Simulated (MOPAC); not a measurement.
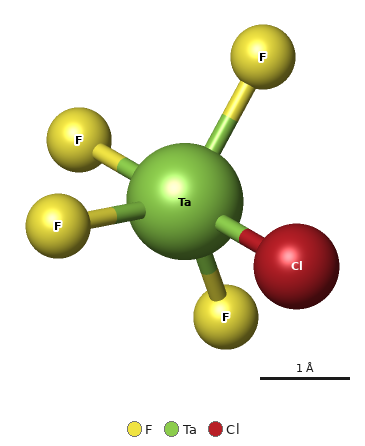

**Figure 1.** The structure as given in the input (ball-and-stick view, seen at a tilt). Sticks mark near contacts.

**Run report: TaClF4, frequency calculation**

System: TaClF4, SMILES [F][Ta]([F])([F])([F])[Cl].
Method: PM6, closed shell (MOPAC 23.2.5).

The geometry was optimised with PM6.

Log:
```
MOPAC v23.2.5
PM6 CALCULATION RESULTS

 *  PM6        - The PM6 Hamiltonian to be used
 *  FORCE      - FORCE CALCULATION SPECIFIED
 *  THREADS=1  - MULTI-THREADING NOT USED
 *  AUX        - OUTPUT AUXILIARY INFORMATION
 *  THERMO     - THERMODYNAMIC QUANTITIES TO BE CALCULATED
PM6 THERMO(200,600,200) FORCE AUX(PRECISION=9) THREADS=1

   ATOM   CHEMICAL          X               Y               Z
  NUMBER   SYMBOL      (ANGSTROMS)     (ANGSTROMS)     (ANGSTROMS)

     1       F         -1.50159100  *   0.01265800  *  -1.08831600  *
     2      Ta          0.01000400  *  -0.00832700  *  -0.00910800  *
     3       F         -0.92666500  *  -1.07748500  *   1.20297200  *
     4       F          1.25458900  *  -1.37624400  *  -0.18182400  *
     5       F          0.20987200  *   1.26355600  *   1.32962300  *
     6      Cl          0.99654100  *   1.11397100  *  -1.28894800  *

          CARTESIAN COORDINATES

    NO.       ATOM           X           Y           Z

     1         F         -1.5016      0.0127     -1.0883
     2        Ta          0.0100     -0.0083     -0.0091
     3         F         -0.9267     -1.0775      1.2030
     4         F          1.2546     -1.3762     -0.1818
     5         F          0.2099      1.2636      1.3296
     6        Cl          0.9965      1.1140     -1.2889

           Empirical Formula: F4 Ta Cl  =     6 atoms

      MOLECULAR POINT GROUP   :   C3v

      RHF CALCULATION, NO. OF DOUBLY OCCUPIED LEVELS = 20

          HEAT OF FORMATION =    -378.210997 KCALS/MOLE

          CARTESIAN COORDINATE DERIVATIVES

   NUMBER  ATOM         X            Y            Z

     1       F     -0.019305     0.002570    -0.000875
     2      Ta      0.033258     0.015522     0.006587
     3       F     -0.006532    -0.027584     0.017995
     4       F     -0.006559     0.013074     0.002330
     5       F      0.009169    -0.000902    -0.030798
     6      Cl     -0.010030    -0.002680     0.004761

 DIPOLE           X         Y         Z       TOTAL
 POINT-CHG.     0.119    -4.859     0.004     4.860
 HYBRID        -0.004     0.173    -0.000     0.173
 SUM            0.115    -4.686     0.004     4.687

          GRADIENT NORM =   0.06543

          MOLECULAR WEIGHT =  292.39

          ROTATIONAL CONSTANTS IN CM(-1)

          A =    0.08578078   B =    0.05649030   C =    0.05647566

           PRINCIPAL MOMENTS OF INERTIA IN UNITS OF 10**(-40)*GRAM-CM**2

          A =      326.3290   B =      495.5320   C =      495.6605

          ORIENTATION OF MOLECULE IN FORCE CALCULATION

    NO.       ATOM         X         Y         Z

     1          F      -1.8599    0.1085   -0.0005
     2         Ta      -0.0024    0.1085   -0.0005
     3          F      -0.0484    1.9760   -0.0005
     4          F       0.9255    0.1781    1.6070
     5          F       0.9237    0.1718   -1.6092
     6         Cl       0.0441   -1.8584    0.0041

    FIRST DERIVATIVES WILL BE USED IN THE CALCULATION OF SECOND DERIVATIVES

          ESTIMATED TIME TO COMPLETE CALCULATION =        0.28 SECONDS

    FOR POINT-GROUP C3v  THERE ARE   6 UNIQUE SYMMETRY FUNCTIONS.

 STEP:   1 TIME =     0.01 SECS, INTEGRAL =      0.01 TIME LEFT: 172799.98
 STEP:   2 TIME =     0.01 SECS, INTEGRAL =      0.02 TIME LEFT: 172799.98
 STEP:   3 TIME =     0.01 SECS, INTEGRAL =      0.02 TIME LEFT: 172799.97
 STEP:   4 TIME =     0.00 SECS, INTEGRAL =      0.02 TIME LEFT: 172799.97
 STEP:   5 TIME =     0.01 SECS, INTEGRAL =      0.03 TIME LEFT: 172799.96
 STEP:   6 TIME =     0.01 SECS, INTEGRAL =      0.04 TIME LEFT: 172799.95
 STEP:   7 TIME =     0.01 SECS, INTEGRAL =      0.05 TIME LEFT: 172799.95
 STEP:   8 TIME =     0.01 SECS, INTEGRAL =      0.05 TIME LEFT: 172799.94
 STEP:   9 TIME =     0.01 SECS, INTEGRAL =      0.06 TIME LEFT: 172799.93
 STEP:  10                       INTEGRAL =      0.06 TIME LEFT: 172799.93
 STEP:  11                       INTEGRAL =      0.06 TIME LEFT: 172799.93
 STEP:  12                       INTEGRAL =      0.06 TIME LEFT: 172799.93
 STEP:  13                       INTEGRAL =      0.06 TIME LEFT: 172799.93
 STEP:  14                       INTEGRAL =      0.06 TIME LEFT: 172799.93
 STEP:  15                       INTEGRAL =      0.06 TIME LEFT: 172799.93
 STEP:  16 TIME =     0.01 SECS, INTEGRAL =      0.07 TIME LEFT: 172799.92
 STEP:  17 TIME =     0.01 SECS, INTEGRAL =      0.08 TIME LEFT: 172799.91
 STEP:  18 TIME =     0.00 SECS, INTEGRAL =      0.08 TIME LEFT: 172799.91

(To convert to Hartree/Bohr^2, multiply by (10^(-21) x N x a0^2)/(4.184 x 627.51) =  0.0642)

           FORCE MATRIX IN MILLIDYNES/ANGSTROM

                  F  1      Ta  2       F  3       F  4       F  5      Cl  6
 ------------------------------------------------------------------------------
     F    1   5.057538
    Ta    2   4.749918  11.747851
     F    3   0.237984   3.734307   4.378404
     F    4   0.151191   4.749481   0.238043   5.057538
     F    5   0.151662   4.751502   0.238236   0.151191   5.057538
    Cl    6   1.005582   0.142491   0.704248   1.005513   1.004514   1.603181

          HEAT OF FORMATION =    -378.210997 KCALS/MOLE

          ZERO POINT ENERGY       5.882 KCAL/MOL

           NORMAL COORDINATE ANALYSIS (Total motion = 1 Angstrom)

   Root No.       1         2         3         4         5         6         7         8

                 1 E       1 E       2 E       2 E       1 A1      2 A1      3 E       3 E

                  56.3      56.3     130.2     130.2     201.1     235.4     264.7     264.7

           1   -0.0261    0.0134   -0.0460   -0.0624   -0.0375   -0.0642    0.0029    0.0018
           2   -0.0578    0.0294   -0.0429   -0.0573    0.1939   -0.2125   -0.2962   -0.1822
           3   -0.0831   -0.1640   -0.3008    0.2125   -0.0002    0.0003   -0.0149    0.0224
           4   -0.0347    0.0178   -0.0388   -0.0525    0.0025   -0.0002    0.0330    0.0203
           5   -0.0009    0.0004   -0.0009   -0.0013   -0.1023    0.0067    0.0008    0.0005
           6   -0.0177   -0.0350    0.0537   -0.0379    0.0001    0.0000    0.0216   -0.0310
           7    0.3606   -0.1848    0.0855    0.1160    0.0015   -0.0012    0.0758    0.0465
           8    0.0089   -0.0040    0.0019    0.0029   -0.0624    0.0491    0.0019    0.0010
           9    0.1835    0.3634   -0.1184    0.0837    0.0002    0.0001    0.0495   -0.0713
          10   -0.1007    0.1243    0.3102    0.0913    0.0117    0.0398   -0.0207   -0.0157
          11    0.0513    0.0380   -0.0216    0.0651    0.1951   -0.2100    0.3154   -0.1506
          12    0.0275   -0.0919   -0.1407   -0.1365    0.0282    0.0603    0.0020    0.0138
          13   -0.1585    0.0086   -0.0091    0.3169    0.0117    0.0397   -0.0238   -0.0117
          14   -0.0006   -0.0642    0.0702    0.0008    0.1952   -0.2099   -0.0202    0.3322
          15   -0.0896   -0.0317    0.0880    0.1737   -0.0286   -0.0598   -0.0143    0.0030
          16    0.1368   -0.0701    0.0153    0.0206   -0.0058   -0.0067   -0.1867   -0.1147
          17    0.0034   -0.0015    0.0003    0.0005    0.2427    0.2781   -0.0046   -0.0026
          18    0.0696    0.1378   -0.0212    0.0149   -0.0004   -0.0005   -0.1220    0.1756

   Root No.       9        10        11        12

                 3 A1      4 E       4 E       4 A1

                 638.5     711.3     711.3     714.7

           1    0.1442    0.4480    0.1860    0.2376
           2   -0.0063   -0.0287   -0.0119   -0.0187
           3   -0.0000   -0.0056    0.0119   -0.0001
           4    0.0012   -0.0686   -0.0285   -0.0003
           5   -0.0514   -0.0016   -0.0008    0.0117
           6    0.0001    0.0307   -0.0636   -0.0000
           7   -0.0124    0.0021    0.0008    0.0046
           8    0.5117    0.0001    0.0000   -0.1913
           9   -0.0004   -0.0010    0.0019    0.0003
          10   -0.0718    0.0371    0.2237   -0.1180
          11   -0.0117    0.0054    0.0458   -0.0275
          12   -0.1247    0.0363    0.3917   -0.2052
          13   -0.0717    0.2047   -0.1233   -0.1178
          14   -0.0112    0.0396   -0.0262   -0.0270
          15    0.1248   -0.3399    0.2356    0.2054
          16   -0.0000   -0.0206   -0.0085   -0.0020
          17    0.0038   -0.0005   -0.0002    0.0819
          18   -0.0002    0.0093   -0.0190   -0.0002

           MASS-WEIGHTED COORDINATE ANALYSIS (NORMAL COORDINATES)

   Root No.       1         2         3         4         5         6         7         8

                 1 E       1 E       2 E       2 E       1 A1      2 A1      3 E       3 E

                  56.3      56.3     130.2     130.2     201.1     235.4     264.7     264.7

           1   -0.0493    0.0252   -0.0860   -0.1186   -0.0652   -0.1182    0.0053    0.0034
           2   -0.1091    0.0553   -0.0801   -0.1089    0.3372   -0.3912   -0.5361   -0.3513
           3   -0.1576   -0.3075   -0.5596    0.4058   -0.0003    0.0005   -0.0270    0.0430
           4   -0.2023    0.1034   -0.2235   -0.3081    0.0132   -0.0009    0.1842    0.1207
           5   -0.0050    0.0023   -0.0050   -0.0077   -0.5492    0.0383    0.0046    0.0027
           6   -0.1034   -0.2023    0.3083   -0.2235    0.0006    0.0000    0.1207   -0.1843
           7    0.6810   -0.3481    0.1597    0.2205    0.0025   -0.0023    0.1371    0.0897
           8    0.0168   -0.0076    0.0036    0.0055   -0.1085    0.0904    0.0034    0.0020
           9    0.3481    0.6813   -0.2203    0.1599    0.0003    0.0002    0.0898   -0.1372
          10   -0.1899    0.2335    0.5783    0.1726    0.0204    0.0732   -0.0375   -0.0303
          11    0.0970    0.0712   -0.0400    0.1240    0.3393   -0.3866    0.5715   -0.2894
          12    0.0516   -0.1725   -0.2627   -0.2594    0.0490    0.1110    0.0036    0.0266
          13   -0.2997    0.0167   -0.0156    0.6035    0.0203    0.0731   -0.0431   -0.0226
          14   -0.0013   -0.1204    0.1309    0.0013    0.3394   -0.3863   -0.0373    0.6396
          15   -0.1696   -0.0592    0.1647    0.3305   -0.0498   -0.1101   -0.0259    0.0057
          16    0.3530   -0.1804    0.0390    0.0535   -0.0138   -0.0167   -0.4615   -0.3021
          17    0.0087   -0.0040    0.0009    0.0013    0.5765    0.6994   -0.0115   -0.0068
          18    0.1805    0.3530   -0.0538    0.0388   -0.0008   -0.0012   -0.3023    0.4616

   Root No.       9        10        11        12

                 3 A1      4 E       4 E       4 A1

                 638.5     711.3     711.3     714.7

           1    0.2439    0.6929    0.3103    0.5056
           2   -0.0107   -0.0444   -0.0199   -0.0398
           3   -0.0001   -0.0086    0.0199   -0.0001
           4    0.0065   -0.3275   -0.1467   -0.0019
           5   -0.2682   -0.0077   -0.0039    0.0771
           6    0.0004    0.1467   -0.3276   -0.0001
           7   -0.0210    0.0033    0.0014    0.0098
           8    0.8653    0.0001    0.0000   -0.4072
           9   -0.0007   -0.0016    0.0032    0.0006
          10   -0.1214    0.0574    0.3733   -0.2511
          11   -0.0199    0.0084    0.0764   -0.0586
          12   -0.2108    0.0563    0.6539   -0.4367
          13   -0.1213    0.3165   -0.2059   -0.2507
          14   -0.0189    0.0612   -0.0437   -0.0574
          15    0.2110   -0.5256    0.3934    0.4370
          16   -0.0001   -0.0434   -0.0193   -0.0057
          17    0.0087   -0.0010   -0.0005    0.2380
          18   -0.0004    0.0196   -0.0434   -0.0005

          DESCRIPTION OF VIBRATIONS

 VIBRATION          2    1E          ATOM PAIR     ENERGY CONTRIBUTION    RADIAL
 FREQUENCY            56.32         Ta2 -- Cl6         +33.7% (152.7%)      0.0%
 TRANSITION DIPOLE   0.6097         Ta2 -- F 3         +30.7% (145.8%)      0.0%
 TRAVEL (Ang.)       0.3819         F 1 -- Ta2         +13.8% ( 97.8%)     30.6%
 REDUCED MASS        8.2091         Ta2 -- F 4         +13.2% ( 95.7%)     38.7%
 EFFECTIVE MASS    124.4779
 FORCE CONSTANT      0.0153

 VIBRATION          4    2E          ATOM PAIR     ENERGY CONTRIBUTION    RADIAL
 FREQUENCY           130.17         Ta2 -- F 5         +33.7% (106.2%)      0.1%
 TRANSITION DIPOLE   0.8420         Ta2 -- F 3         +19.0% ( 79.8%)      0.0%
 TRAVEL (Ang.)       0.2386         Ta2 -- Cl6         +18.4% ( 78.6%)      0.0%
 REDUCED MASS        9.0970         F 1 -- Ta2         +16.7% ( 74.8%)      8.1%
 EFFECTIVE MASS     80.9759         Ta2 -- F 4         +12.0% ( 63.5%)     18.4%
 FORCE CONSTANT      0.0908

 VIBRATION          5    1A1         ATOM PAIR     ENERGY CONTRIBUTION    RADIAL
 FREQUENCY           201.13         Ta2 -- Cl6         +32.8% ( 97.5%)    100.0%
 TRANSITION DIPOLE   6.6970         Ta2 -- F 5         +20.9% ( 77.8%)      0.8%
 TRAVEL (Ang.)       0.1258         F 1 -- Ta2         +20.9% ( 77.8%)      0.8%
 REDUCED MASS       21.1938         Ta2 -- F 4         +20.9% ( 77.8%)      0.8%
 EFFECTIVE MASS     77.2057
 FORCE CONSTANT      0.5051

 VIBRATION          6    2A1         ATOM PAIR     ENERGY CONTRIBUTION    RADIAL
 FREQUENCY           235.37         Ta2 -- Cl6         +49.3% ( 78.3%)    100.0%
 TRANSITION DIPOLE   3.2205         Ta2 -- F 4         +15.7% ( 44.2%)      6.9%
 TRAVEL (Ang.)       0.1685         F 1 -- Ta2         +15.7% ( 44.1%)      6.9%
 REDUCED MASS       10.0849         Ta2 -- F 5         +15.7% ( 44.1%)      7.0%
 EFFECTIVE MASS     27.5447
 FORCE CONSTANT      0.3292

 VIBRATION          8    3E          ATOM PAIR     ENERGY CONTRIBUTION    RADIAL
 FREQUENCY           264.74         Ta2 -- F 5         +41.3% ( 55.4%)      9.9%
 TRANSITION DIPOLE   0.5694         Ta2 -- Cl6         +20.4% ( 38.9%)      0.0%
 TRAVEL (Ang.)       0.1862         F 1 -- Ta2         +17.4% ( 35.9%)      7.2%
 REDUCED MASS        7.3485         Ta2 -- F 4         +14.0% ( 32.3%)      6.1%
 EFFECTIVE MASS     31.4417
 FORCE CONSTANT      0.3035

 VIBRATION          9    3A1         ATOM PAIR     ENERGY CONTRIBUTION    RADIAL
 FREQUENCY           638.48         Ta2 -- F 3         +78.4% ( 92.2%)    100.0%
 TRANSITION DIPOLE   5.2853         Ta2 -- F 4          +6.9% ( 27.4%)     45.9%
 TRAVEL (Ang.)       0.0946         F 1 -- Ta2          +6.9% ( 27.4%)     46.0%
 REDUCED MASS       11.8032         Ta2 -- F 5          +6.9% ( 27.4%)     46.0%
 EFFECTIVE MASS     25.3570
 FORCE CONSTANT      2.8350

 VIBRATION         11    4E          ATOM PAIR     ENERGY CONTRIBUTION    RADIAL
 FREQUENCY           711.35         Ta2 -- F 4         +62.1% ( 82.0%)     99.7%
 TRANSITION DIPOLE   5.2361         Ta2 -- F 5         +22.7% ( 49.6%)     81.8%
 TRAVEL (Ang.)       0.0966         F 1 -- Ta2         +11.9% ( 35.9%)     63.3%
 REDUCED MASS       10.1687         Ta2 -- Cl6          +1.7% ( 13.5%)      0.0%
 EFFECTIVE MASS     30.7445
 FORCE CONSTANT      3.0316

 VIBRATION         12    4A1         ATOM PAIR     ENERGY CONTRIBUTION    RADIAL
 FREQUENCY           714.68         F 1 -- Ta2         +27.3% ( 47.6%)     95.0%
 TRANSITION DIPOLE   2.6426         Ta2 -- F 4         +27.3% ( 47.6%)     95.0%
 TRAVEL (Ang.)       0.1462         Ta2 -- F 5         +27.3% ( 47.6%)     94.9%
 REDUCED MASS        4.4125         Ta2 -- F 3         +17.0% ( 37.5%)    100.0%
 EFFECTIVE MASS     20.3172
 FORCE CONSTANT      1.3279

      SYMMETRY NUMBER FOR POINT-GROUP C3v =  3

          SYSTEM IS A GROUND STATE

          MOLECULE IS NOT LINEAR

          THERE ARE 12 GENUINE VIBRATIONS IN THIS SYSTEM
          THIS THERMODYNAMICS CALCULATION IS LIMITED TO
          MOLECULES WHICH HAVE NO INTERNAL ROTATIONS

                    CALCULATED THERMODYNAMIC PROPERTIES
                                          *
   TEMP. (K)   PARTITION FUNCTION   H.O.F.    ENTHALPY  HEAT CAPACITY ENTROPY
                                   KCAL/MOL   CAL/MOLE    CAL/K/MOL  CAL/K/MOL

 298.00  VIB.     0.4264D+03                  3424.7777    18.2609    23.5260
         ROT.     0.1065D+06                   888.2803     2.9808    25.9837
         INT.     0.4540D+08                  4313.0580    21.2417    49.5097
         TRA.     0.4834D+28                  1480.4672     4.9680    42.9140
         TOT.                     -378.211    5793.5252    26.2098    92.4237

 200.00  VIB.     0.5546D+02                  1773.3127    15.2025    16.8465
         ROT.     0.5853D+05                   596.1613     2.9808    24.7950
         INT.     0.3246D+07                  2369.4739    18.1833    41.6415
         TRA.     0.2658D+28                   993.6021     4.9680    40.9329
         TOT.                     -380.641    3363.0761    23.1513    82.5744

 400.00  VIB.     0.2713D+04                  5393.6241    20.1735    29.1943
         ROT.     0.1656D+06                  1192.3226     2.9808    26.8612
         INT.     0.4491D+09                  6585.9467    23.1543    56.0554
         TRA.     0.7517D+28                  1987.2043     4.9680    44.3764
         TOT.                     -375.431    8573.1509    28.1223   100.4319

 600.00  VIB.     0.5557D+05                  9637.1956    21.9802    37.7728
         ROT.     0.3041D+06                  1788.4838     2.9808    28.0698
         INT.     0.1690D+11                 11425.6794    24.9610    65.8426
         TRA.     0.1381D+29                  2980.8064     4.9680    46.3908
         TOT.                     -369.598   14406.4858    29.9290   112.2334

   *: NOTE: HEATS OF FORMATION ARE RELATIVE TO THE
            ELEMENTS IN THEIR STANDARD STATE AT 298K
              (=  Standard Enthalpy of Formation).

            Hvib:  Zero-point energy is not included.
                   frequencies of less than zero cm-1 are not included.
            Hrot = (3/2)RT
            Htra = (3/2)RT + pV = (5/2)RT

            Heat capacity is Cp, not Cv

           FORCE CONSTANT IN CARTESIAN COORDINATES (Millidynes/A)

    ATOM   CHEMICAL       X               Y               Z
   NUMBER   SYMBOL  FORCE CONSTANT  FORCE CONSTANT  FORCE CONSTANT

      1       F        5.012303        0.495534        0.099407
      2      Ta        7.592352        4.763452        7.593996
      3       F        0.058356        4.374940        0.055846
      4       F        1.312244        0.525101        3.769899
      5       F        1.312627        0.523207        3.771410
      6      Cl        0.480878        1.451958        0.480314

 *                    *
 * JOB ENDED NORMALLY *
 *                    *

 TOTAL JOB TIME:             0.10 SECONDS

 == MOPAC DONE ==
```

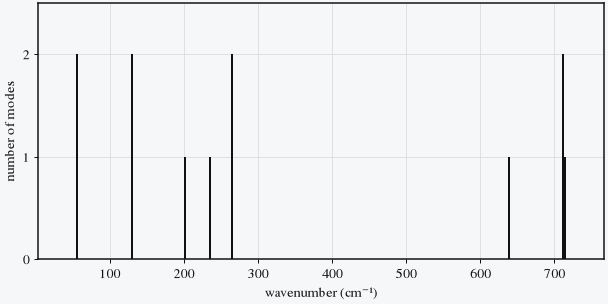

**Figure 2.** Harmonic vibrational wavenumbers from the force constants; neighbouring modes closer than 3 cm⁻¹ are counted in one stick. 12 modes from 56 to 715 cm⁻¹, none imaginary.

This output came from the following input.

Input (mol.mop):
```
PM6 THERMO(200,600,200) FORCE AUX(PRECISION=9) THREADS=1


F     -1.501591 1     0.012658 1    -1.088316 1
Ta     0.010004 1    -0.008327 1    -0.009108 1
F     -0.926665 1    -1.077485 1     1.202972 1
F      1.254589 1    -1.376244 1    -0.181824 1
F      0.209872 1     1.263556 1     1.329623 1
Cl     0.996541 1     1.113971 1    -1.288948 1
```

Command:
```bash
mopac mol.mop
```

Key numbers:

```json
{"quantity": "outcome", "value": "converged"}
{"quantity": "heat of formation", "value": "−378.21 kcal/mol"}
{"quantity": "basis functions", "value": "34"}
{"quantity": "zero-point energy", "value": "0.009374 hartree"}
{"quantity": "wavenumbers, lowest and highest", "value": "56 and 715 cm⁻¹"}
{"quantity": "hardware", "value": "1 thread of Intel Xeon (Emerald Rapids), 16 GiB of memory available, shared host"}
{"quantity": "peak memory", "value": "0.094 GiB"}
```

Notes:

MOPAC's energies along a path are heats of formation.
